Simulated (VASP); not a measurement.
# In2Ni3Se2 with rev-vdW-DF2 + U: from relaxation to properties, part 4 of 7

Aim: relax In2Ni3Se2, then compute properties on the relaxed cell. The start is a computed cell from the Materials Project.

VASP 6.6.1; rev-vdW-DF2, DFT+U (Ni d 3 eV), spin-polarised from a ferromagnetic start; plane waves and PAW (In_d, Ni, Se).

Still holding for the runs below: The k-mesh is coarse for a metal.

So far, moment of the cell, from the last line of the log (μB): step 3 (density, ELF and potential (rev-vdW-DF2 + U)) 0.014. The relaxed cell has a = 5.389, c = 14.203 Å (conventional setting).

### 4. Bands along the symmetry lines (rev-vdW-DF2 + U)

Levels along the symmetry lines show where the bands peak and cross; KPOINTS_OPT computes them in the converged potential.

File INCAR:

```
SYSTEM = In2Ni3Se2
PREC = Accurate
ENCUT = 400
EDIFF = 1E-06
NELM = 100
ISMEAR = 0
SIGMA = 0.05
LREAL = .FALSE.
ALGO = Normal
GGA = MK
AGGAC = 0
LUSE_VDW = .TRUE.
PARAM1 = 0.1234
PARAM2 = 0.711357
ZAB_VDW = -1.8867
LASPH = .TRUE.
NBANDS = 58
ISPIN = 2
MAGMOM = 0 0 1 1 1 0 0
LDAU = .TRUE.
LDAUTYPE = 2
LDAUL = -1 2 -1
LDAUU = 0 3 0
LDAUJ = 0 0 0
LDAUPRINT = 1
LMAXMIX = 4
LORBIT = 11
LWAVE = .FALSE.
LCHARG = .FALSE.
KPAR = 4
```

File POSCAR:

```
In2Ni3Se2
1.0
    2.6943222680      1.5555676867      4.7342206087
   -2.6943222680      1.5555676867      4.7342206087
    0.0000000000     -3.1111353734      4.7342206087
In Ni Se
2 3 2
Direct
    0.0000000000      0.0000000000      0.0000000000
    0.5000000000      0.5000000000      0.5000000000
    0.0000000000      0.0000000000      0.5000000000
    0.0000000000      0.5000000000      0.0000000000
    0.5000000000      0.0000000000      0.0000000000
    0.2827300092      0.2827300092      0.2827300092
    0.7172699908      0.7172699908      0.7172699908
```

File KPOINTS:

```
Automatic mesh
0
Gamma
5 5 5
0 0 0
```

File KPOINTS_OPT:

```
Line mode
12
Line-mode
Reciprocal
  0.00000000   0.00000000   0.00000000 GAMMA
  0.50000000   0.00000000   0.00000000 L

  0.50000000   0.00000000   0.00000000 L
  0.50000000   0.23864298  -0.23864298 B1

  0.76135702   0.50000000   0.23864298 B
  0.50000000   0.50000000   0.50000000 Z

  0.50000000   0.50000000   0.50000000 Z
  0.00000000   0.00000000   0.00000000 GAMMA

  0.00000000   0.00000000   0.00000000 GAMMA
  0.36932149   0.00000000  -0.36932149 X

  0.63067851   0.36932149   0.00000000 Q
  0.50000000   0.50000000   0.00000000 F

  0.50000000   0.50000000   0.00000000 F
  0.63067851   0.63067851   0.23864298 P1

  0.63067851   0.63067851   0.23864298 P1
  0.50000000   0.50000000   0.50000000 Z

  0.50000000   0.00000000   0.00000000 L
  0.76135702   0.36932149   0.36932149 P
```

The projector-augmented-wave data sets are In_d, Ni and Se (PBE family, release 64).

The run is started by

```console
$ mpirun -np 4 vasp_std
```

Log:

```text
[banner, memory and clock lines left out]
running    4 mpi-ranks, on    1 nodes
 distrk:  each k-point on    1 cores,    4 groups
 distr:  one band on    1 cores,    1 groups

 POSCAR found type information on POSCAR InNiSe
 POSCAR found :  3 types and       7 ions
 [... a notice as in an earlier step ...]

 [... a notice as in an earlier step ...]

 LDA part: xc-table for (Slater+PW92), standard interpolation
 POSCAR, INCAR and KPOINTS ok, starting setup
 FFT: planning ... GRIDC
 FFT: planning ... GRID_SOFT
 FFT: planning ... GRID
 WAVECAR not read
 entering main loop
       N       E                     dE             d eps       ncg     rms          rms(c)
DAV:   1     0.610806799201E+03    0.61081E+03   -0.23541E+04  4450   0.128E+03
DAV:   2     0.751833231803E+02   -0.53562E+03   -0.49922E+03  4408   0.343E+02
DAV:   3    -0.708399135810E+01   -0.82267E+02   -0.78660E+02  4828   0.142E+02
DAV:   4    -0.110255468042E+02   -0.39416E+01   -0.39157E+01  5194   0.330E+01
DAV:   5    -0.111602176584E+02   -0.13467E+00   -0.13461E+00  6584   0.567E+00    0.152E+01
DAV:   6    -0.120262825977E+02   -0.86606E+00   -0.83533E+00  5468   0.365E+01    0.133E+01
DAV:   7    -0.102691187122E+02    0.17572E+01   -0.41759E+00  5584   0.293E+01    0.525E+00
DAV:   8    -0.102243530809E+02    0.44766E-01   -0.50975E-01  6174   0.611E+00    0.180E+00
DAV:   9    -0.102402685108E+02   -0.15915E-01   -0.15033E-01  5228   0.327E+00    0.818E-01
DAV:  10    -0.102426102494E+02   -0.23417E-02   -0.17269E-02  5996   0.106E+00    0.484E-01
DAV:  11    -0.102442237806E+02   -0.16135E-02   -0.60164E-03  5690   0.639E-01    0.214E-01
DAV:  12    -0.102446092711E+02   -0.38549E-03   -0.12055E-03  5428   0.281E-01    0.973E-02
DAV:  13    -0.102446820665E+02   -0.72795E-04   -0.25264E-04  5416   0.961E-02    0.539E-02
DAV:  14    -0.102447082462E+02   -0.26180E-04   -0.55747E-05  4782   0.489E-02    0.220E-02
DAV:  15    -0.102447146873E+02   -0.64411E-05   -0.19555E-05  5254   0.285E-02    0.848E-03
DAV:  16    -0.102447162110E+02   -0.15238E-05   -0.46017E-06  3796   0.136E-02    0.540E-03
DAV:  17    -0.102447171327E+02   -0.92171E-06   -0.23511E-06  2530   0.102E-02
   1 F= -.10244717E+02 E0= -.10243124E+02  d E =-.318698E-02  mag=     0.0136
 Start KPOINTS_OPT (optional k-point list driver)
k-point batch [1-19\108]
       N       E                     dE             ncg
DAV:   1     0.126440708863E+05   -0.55257E+04     4472
DAV:   2     0.258199616246E+04   -0.10062E+05     4408
DAV:   3     0.104034897245E+04   -0.15416E+04     4814
DAV:   4     0.967424814082E+03   -0.72924E+02     5214
DAV:   5     0.964834969600E+03   -0.25898E+01     6664
DAV:   6     0.964792106226E+03   -0.42863E-01     5820
DAV:   7     0.964789743652E+03   -0.23626E-02     6638
DAV:   8     0.964789688522E+03   -0.55130E-04     6068
DAV:   9     0.964789686896E+03   -0.16254E-05     3820
DAV:  10     0.964789686389E+03   -0.50783E-06     3262
[...]
k-point batch [96-108\108]
       N       E                     dE             ncg
DAV:   1     0.164268400065E+05   -0.99988E+04     3048
DAV:   2     0.948728333810E+04   -0.69396E+04     3024
DAV:   3     0.841342851296E+04   -0.10739E+04     3236
DAV:   4     0.836109585861E+04   -0.52333E+02     3518
DAV:   5     0.835926647982E+04   -0.18294E+01     4520
DAV:   6     0.835923612957E+04   -0.30350E-01     4050
DAV:   7     0.835923458035E+04   -0.15492E-02     4496
DAV:   8     0.835923454289E+04   -0.37456E-04     4186
DAV:   9     0.835923454186E+04   -0.10308E-05     2576
DAV:  10     0.835923454153E+04   -0.33602E-06     2214
```

The job ended after 5.5 min (4 MPI ranks of AMD EPYC 9R14 (Zen 4), shared host; peak memory 2.8 GiB; 22 min of CPU time).

From OUTCAR (step 4):

```text
The static configuration has the point symmetry D_3d.

 Found     19 irreducible k-points:

   k-points           NKPTS =     19   k-points in BZ     NKDIM =     19   number of bands    NBANDS=     58

   NELECT =      68.0000    total number of electrons

atom =   3  type =  2  l = 2

 onsite density matrix

spin component  1

  0.8848 -0.0000 -0.0000  0.0103 -0.0000
 -0.0000  0.7887 -0.0511 -0.0000  0.0382
 -0.0000 -0.0511  0.8613 -0.0000  0.0397
  0.0103 -0.0000 -0.0000  0.9187 -0.0000
 -0.0000  0.0382  0.0397 -0.0000  0.8793

spin component  2

  0.8848 -0.0000 -0.0000  0.0103  0.0000
 -0.0000  0.7877 -0.0531 -0.0000  0.0390
 -0.0000 -0.0531  0.8582 -0.0000  0.0409
  0.0103 -0.0000 -0.0000  0.9186 -0.0000
  0.0000  0.0390  0.0409 -0.0000  0.8786

 occupancies and eigenvectors

  o =  0.7383  v =  0.0000  0.0000  0.0000  0.0000  0.0000 -0.0000  0.8003  0.4780  0.0000 -0.3620      0.0000  0.0000  0.0000  0.0000  0.0000  0.0000  0.0000  0.0000  0.0000  0.0000
  o =  0.7421  v =  0.0000 -0.8078 -0.4666 -0.0000  0.3602  0.0000  0.0000  0.0000  0.0000  0.0000      0.0000  0.0000  0.0000  0.0000  0.0000  0.0000  0.0000  0.0000  0.0000  0.0000
  o =  0.8756  v =  0.0000  0.0000  0.0000  0.0000  0.0000 -0.0000  0.5990 -0.6095  0.0000  0.5194      0.0000  0.0000  0.0000  0.0000  0.0000  0.0000  0.0000  0.0000  0.0000  0.0000
  o =  0.8761  v =  0.0000  0.5888 -0.6096  0.0000  0.5308  0.0000  0.0000  0.0000  0.0000  0.0000      0.0000  0.0000  0.0000  0.0000  0.0000  0.0000  0.0000  0.0000  0.0000  0.0000
  o =  0.8819  v = -0.9628 -0.0000 -0.0000  0.2702 -0.0000  0.0000  0.0000  0.0000  0.0000  0.0000      0.0000  0.0000  0.0000  0.0000  0.0000  0.0000  0.0000  0.0000  0.0000  0.0000
  o =  0.8819  v =  0.0000  0.0000  0.0000  0.0000  0.0000  0.9631  0.0000 -0.0000 -0.2692  0.0000      0.0000  0.0000  0.0000  0.0000  0.0000  0.0000  0.0000  0.0000  0.0000  0.0000
  o =  0.9107  v =  0.0000  0.0000  0.0000  0.0000  0.0000 -0.0000 -0.0277  0.6324 -0.0000  0.7741      0.0000  0.0000  0.0000  0.0000  0.0000  0.0000  0.0000  0.0000  0.0000  0.0000
  o =  0.9110  v =  0.0000 -0.0281  0.6408  0.0000  0.7672  0.0000  0.0000  0.0000  0.0000  0.0000      0.0000  0.0000  0.0000  0.0000  0.0000  0.0000  0.0000  0.0000  0.0000  0.0000
  o =  0.9215  v =  0.0000  0.0000  0.0000  0.0000  0.0000  0.2692 -0.0000  0.0000  0.9631 -0.0000      0.0000  0.0000  0.0000  0.0000  0.0000  0.0000  0.0000  0.0000  0.0000  0.0000
  o =  0.9216  v =  0.2702 -0.0000 -0.0000  0.9628 -0.0000  0.0000  0.0000  0.0000  0.0000  0.0000      0.0000  0.0000  0.0000  0.0000  0.0000  0.0000  0.0000  0.0000  0.0000  0.0000

atom =   4  type =  2  l = 2

 onsite density matrix

spin component  1

  0.8807 -0.0121  0.0344  0.0313  0.0024
 -0.0121  0.8862  0.0256  0.0563  0.0173
  0.0344  0.0256  0.8613 -0.0443 -0.0199
  0.0313  0.0563 -0.0443  0.8212 -0.0121
  0.0024  0.0173 -0.0199 -0.0121  0.8834

spin component  2

  0.8802 -0.0125  0.0354  0.0318  0.0027
 -0.0125  0.8859  0.0266  0.0567  0.0174
  0.0354  0.0266  0.8582 -0.0460 -0.0205
  0.0318  0.0567 -0.0460  0.8204 -0.0125
  0.0027  0.0174 -0.0205 -0.0125  0.8833

 occupancies and eigenvectors

  o =  0.7383  v =  0.0000  0.0000  0.0000  0.0000  0.0000 -0.3135 -0.4001  0.4780  0.6931  0.1810      0.0000  0.0000  0.0000  0.0000  0.0000  0.0000  0.0000  0.0000  0.0000  0.0000
  o =  0.7421  v = -0.3120 -0.4039  0.4666  0.6996  0.1801  0.0000  0.0000  0.0000  0.0000  0.0000      0.0000  0.0000  0.0000  0.0000  0.0000  0.0000  0.0000  0.0000  0.0000  0.0000
  o =  0.8756  v =  0.0000  0.0000  0.0000  0.0000  0.0000  0.4498 -0.2995 -0.6095  0.5187 -0.2597      0.0000  0.0000  0.0000  0.0000  0.0000  0.0000  0.0000  0.0000  0.0000  0.0000
  o =  0.8761  v =  0.4597 -0.2944 -0.6096  0.5099 -0.2654  0.0000  0.0000  0.0000  0.0000  0.0000      0.0000  0.0000  0.0000  0.0000  0.0000  0.0000  0.0000  0.0000  0.0000  0.0000
  o =  0.8819  v =  0.4814 -0.2340 -0.0000 -0.1351  0.8338  0.0000  0.0000  0.0000  0.0000  0.0000      0.0000  0.0000  0.0000  0.0000  0.0000  0.0000  0.0000  0.0000  0.0000  0.0000
  o =  0.8819  v =  0.0000  0.0000  0.0000  0.0000  0.0000  0.4815 -0.2331 -0.0000 -0.1346  0.8341      0.0000  0.0000  0.0000  0.0000  0.0000  0.0000  0.0000  0.0000  0.0000  0.0000
  o =  0.9107  v =  0.0000  0.0000  0.0000  0.0000  0.0000 -0.6704 -0.0138 -0.6324  0.0240  0.3871      0.0000  0.0000  0.0000  0.0000  0.0000  0.0000  0.0000  0.0000  0.0000  0.0000
  o =  0.9110  v = -0.6644 -0.0140 -0.6408  0.0243  0.3836  0.0000  0.0000  0.0000  0.0000  0.0000      0.0000  0.0000  0.0000  0.0000  0.0000  0.0000  0.0000  0.0000  0.0000  0.0000
  o =  0.9215  v =  0.0000  0.0000  0.0000  0.0000  0.0000 -0.1346 -0.8341  0.0000 -0.4815 -0.2331      0.0000  0.0000  0.0000  0.0000  0.0000  0.0000  0.0000  0.0000  0.0000  0.0000
  o =  0.9216  v = -0.1351 -0.8338  0.0000 -0.4814 -0.2340  0.0000  0.0000  0.0000  0.0000  0.0000      0.0000  0.0000  0.0000  0.0000  0.0000  0.0000  0.0000  0.0000  0.0000  0.0000

atom =   5  type =  2  l = 2

 onsite density matrix

spin component  1

  0.8807  0.0121 -0.0344  0.0313 -0.0024
  0.0121  0.8862  0.0256 -0.0563  0.0173
 -0.0344  0.0256  0.8613  0.0443 -0.0199
  0.0313 -0.0563  0.0443  0.8212  0.0121
 -0.0024  0.0173 -0.0199  0.0121  0.8834

spin component  2

  0.8802  0.0125 -0.0354  0.0318 -0.0027
  0.0125  0.8859  0.0266 -0.0567  0.0174
 -0.0354  0.0266  0.8582  0.0460 -0.0205
  0.0318 -0.0567  0.0460  0.8204  0.0125
 -0.0027  0.0174 -0.0205  0.0125  0.8833

 occupancies and eigenvectors

  o =  0.7383  v =  0.0000  0.0000  0.0000  0.0000  0.0000  0.3135 -0.4001  0.4780 -0.6931  0.1810      0.0000  0.0000  0.0000  0.0000  0.0000  0.0000  0.0000  0.0000  0.0000  0.0000
  o =  0.7421  v =  0.3120 -0.4039  0.4666 -0.6996  0.1801  0.0000  0.0000  0.0000  0.0000  0.0000      0.0000  0.0000  0.0000  0.0000  0.0000  0.0000  0.0000  0.0000  0.0000  0.0000
  o =  0.8756  v =  0.0000  0.0000  0.0000  0.0000  0.0000 -0.4498 -0.2995 -0.6095 -0.5187 -0.2597      0.0000  0.0000  0.0000  0.0000  0.0000  0.0000  0.0000  0.0000  0.0000  0.0000
  o =  0.8761  v = -0.4597 -0.2944 -0.6096 -0.5099 -0.2654  0.0000  0.0000  0.0000  0.0000  0.0000      0.0000  0.0000  0.0000  0.0000  0.0000  0.0000  0.0000  0.0000  0.0000  0.0000
  o =  0.8819  v = -0.4814 -0.2340 -0.0000  0.1351  0.8338  0.0000  0.0000  0.0000  0.0000  0.0000      0.0000  0.0000  0.0000  0.0000  0.0000  0.0000  0.0000  0.0000  0.0000  0.0000
  o =  0.8819  v =  0.0000  0.0000  0.0000  0.0000  0.0000 -0.4815 -0.2331 -0.0000  0.1346  0.8341      0.0000  0.0000  0.0000  0.0000  0.0000  0.0000  0.0000  0.0000  0.0000  0.0000
  o =  0.9107  v =  0.0000  0.0000  0.0000  0.0000  0.0000 -0.6704  0.0138  0.6324  0.0240 -0.3871      0.0000  0.0000  0.0000  0.0000  0.0000  0.0000  0.0000  0.0000  0.0000  0.0000
  o =  0.9110  v = -0.6644  0.0140  0.6408  0.0243 -0.3836  0.0000  0.0000  0.0000  0.0000  0.0000      0.0000  0.0000  0.0000  0.0000  0.0000  0.0000  0.0000  0.0000  0.0000  0.0000
  o =  0.9215  v =  0.0000  0.0000  0.0000  0.0000  0.0000 -0.1346  0.8341 -0.0000 -0.4815  0.2331      0.0000  0.0000  0.0000  0.0000  0.0000  0.0000  0.0000  0.0000  0.0000  0.0000
  o =  0.9216  v = -0.1351  0.8338 -0.0000 -0.4814  0.2340  0.0000  0.0000  0.0000  0.0000  0.0000      0.0000  0.0000  0.0000  0.0000  0.0000  0.0000  0.0000  0.0000  0.0000  0.0000

 E-fermi :   7.7710

 spin component 1
 k-point     1 :       0.0000    0.0000    0.0000
  band No.  band energies     occupation
    ...
     33       6.5194      1.00000
     34       6.9545      1.00000
     35       7.2988      1.00000
     36       7.2988      1.00000
     37       7.7709      0.50048
     38       8.2340      0.00000
     39      11.6208      0.00000
     40      11.6208      0.00000
     41      13.0278      0.00000
     42      13.0278      0.00000
    ...

 k-point     2 :       0.2000    0.0000    0.0000
  band No.  band energies     occupation
    ...
     31       6.1807      1.00000
     32       6.4783      1.00000
     33       6.8524      1.00000
     34       7.3043      1.00000
     35       7.5693      1.00000
     36       7.9210      0.00001
     37       8.5002      0.00000
     38       9.5460      0.00000
     39      11.7458      0.00000
     40      11.8630      0.00000
    ...

 k-point     3 :       0.4000   -0.0000    0.0000
  band No.  band energies     occupation
    ...
     30       6.1332      1.00000
     31       6.2679      1.00000
     32       6.3284      1.00000
     33       7.4102      1.00000
     34       7.5270      1.00000
     35       8.1632      0.00000
     36       8.9721      0.00000
     37       9.3301      0.00000
     38      10.5071      0.00000
     39      11.3094      0.00000
    ...

 k-point     4 :       0.2000    0.2000    0.0000
  band No.  band energies     occupation
    ...
     30       6.2077      1.00000
     31       6.3643      1.00000
     32       6.4352      1.00000
     33       6.6255      1.00000
     34       7.0157      1.00000
     35       8.0943      0.00000
     36       8.5504      0.00000
     37       8.6945      0.00000
     38       9.3855      0.00000
     39      11.2848      0.00000
    ...

Total vdW correction in eV:     11.0383341

  Total       -0.0196224     -0.0196224     -0.0189679      0.0000000     -0.0000000      0.0000000
  in kB       -0.2640732     -0.2640732     -0.2552654      0.0000000     -0.0000000      0.0000000
  external PRESSURE =      -0.2611372 kB  Pullay stress =       0.0000000 kB

 POSITION                                       TOTAL-FORCE (eV/Angst)
 -----------------------------------------------------------------------------------
      0.00000      0.00000      0.00000         0.000000      0.000000      0.000000
      0.00000      0.00000      7.10133        -0.000000      0.000000     -0.000000
      0.00000     -1.55557      2.36711        -0.000000      0.000000      0.000000
     -1.34716      0.77778      2.36711         0.000000      0.000000     -0.000000
      1.34716      0.77778      2.36711         0.000000      0.000000      0.000000
      0.00000      0.00000      4.01552         0.000000     -0.000000     -0.000335
      0.00000      0.00000     10.18714         0.000000      0.000000      0.000335
 -----------------------------------------------------------------------------------
    total drift:                               -0.000000      0.000000     -0.000000

  FREE ENERGIE OF THE ION-ELECTRON SYSTEM (eV)
  ---------------------------------------------------
  free  energy   TOTEN  =       -10.2447171327 eV

  energy  without entropy=      -10.2415301561  energy(sigma->0) =      -10.24312364

Total vdW correction in eV:     11.0383277

 magnetization (x)
# of ion       s       p       d       tot
------------------------------------------
    1       -0.000   0.000  -0.000  -0.000
    2        0.001  -0.001   0.000   0.001
    3        0.000  -0.000   0.005   0.004
    4        0.000  -0.000   0.005   0.004
    5        0.000  -0.000   0.005   0.004
    6        0.000   0.000   0.000   0.000
    7        0.000   0.000   0.000   0.000
--------------------------------------------------
tot          0.001  -0.000   0.014   0.015

[... 8 parts as in an earlier step ...]

[... 9 further parts left out ...]
```

Spin-orbit coupling is off here; with elements this heavy it splits and shifts levels by tenths of an eV or more.

This step gave:

```
bands                                             : 58
pressure                                          : -0.02611 GPa
moment of the cell, from the last line of the log : 0.0136 μB
```

Spin up. The electronic bands at the labelled points (eV, zero at the Fermi level; # counts the bands kept):

```tsv
point	#19	#20	#21	#22	#23	#24	#25	#26
Γ	-1.43	-1.25	-1.25	-0.82	-0.47	-0.47	0.00	0.46
L	-1.49	-1.47	-0.28	-0.22	0.80	0.99	2.04	2.49
B1	-1.34	-1.27	-1.07	-0.07	0.03	1.89	2.45	3.63
jump to B	-1.34	-1.27	-1.07	-0.07	0.03	1.89	2.45	3.63
Z	-1.45	-0.82	-0.18	-0.18	0.68	0.68	2.02	3.37
Γ	-1.43	-1.25	-1.25	-0.82	-0.47	-0.47	0.00	0.46
X	-1.41	-1.24	-0.98	-0.50	0.41	1.98	2.56	2.65
jump to Q	-1.41	-1.24	-0.98	-0.50	0.41	1.98	2.56	2.65
F	-1.16	-1.04	-0.90	-0.82	1.04	1.15	2.46	3.44
P1	-1.40	-1.25	-0.90	-0.40	0.65	2.04	2.15	2.55
Z	-1.45	-0.82	-0.18	-0.18	0.68	0.68	2.02	3.37
jump to L	-1.49	-1.47	-0.28	-0.22	0.80	0.99	2.04	2.49
P	-1.40	-1.25	-0.90	-0.40	0.65	2.04	2.15	2.55
```

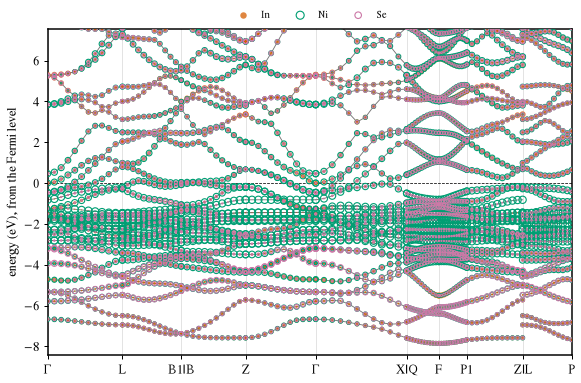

Electronic bands along the path; dots are coloured as in the legend, and their area grows with the weight.

Spin down. Electronic bands along the path, in eV, zero at the Fermi level; # counts the bands kept:

```tsv
point	#19	#20	#21	#22	#23	#24	#25	#26
Γ	-1.43	-1.25	-1.25	-0.81	-0.46	-0.46	0.00	0.47
L	-1.49	-1.47	-0.27	-0.21	0.80	0.99	2.04	2.49
B1	-1.34	-1.26	-1.06	-0.06	0.04	1.89	2.45	3.63
jump to B	-1.34	-1.26	-1.06	-0.06	0.04	1.89	2.45	3.63
Z	-1.44	-0.81	-0.17	-0.17	0.67	0.67	2.02	3.37
Γ	-1.43	-1.25	-1.25	-0.81	-0.46	-0.46	0.00	0.47
X	-1.41	-1.23	-0.97	-0.49	0.42	1.99	2.56	2.65
jump to Q	-1.41	-1.23	-0.97	-0.49	0.42	1.99	2.56	2.65
F	-1.16	-1.04	-0.90	-0.81	1.05	1.15	2.47	3.44
P1	-1.39	-1.25	-0.90	-0.39	0.66	2.05	2.16	2.55
Z	-1.44	-0.81	-0.17	-0.17	0.67	0.67	2.02	3.37
jump to L	-1.49	-1.47	-0.27	-0.21	0.80	0.99	2.04	2.49
P	-1.39	-1.25	-0.90	-0.39	0.66	2.05	2.16	2.55
```

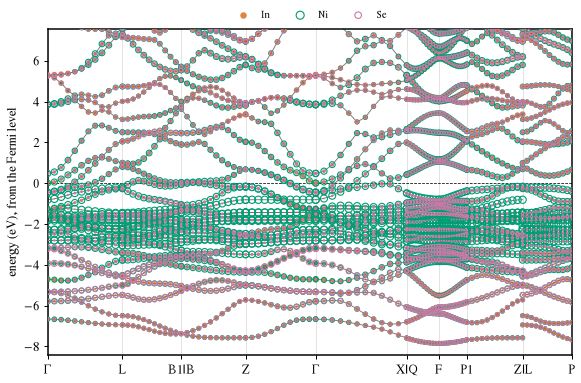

Electronic bands along the path; dots are coloured as in the legend, and their area grows with the weight.

There is no gap at this level.

(Continued in part 5 of 7.)

[Lines on the potential files, build, host, timing and source positions are cut from VASP's logs without a mark.]

[Logs are printed without paths, hosts, clocks, repeated set-up lines and the standing remarks that a program may print on its own settings, such as how far it seeks lower states.]

[Hosts, paths, dates, database ids (printed as entryN), source tags and the programs' standing remarks are cut or masked in the printed files.]

[A measured line is paired with the nearest computed mode of its activity, which favours agreement.]

[In band tables of VASP the shares of atoms and orbitals are scaled to a sum of 1 inside the atoms' spheres.]
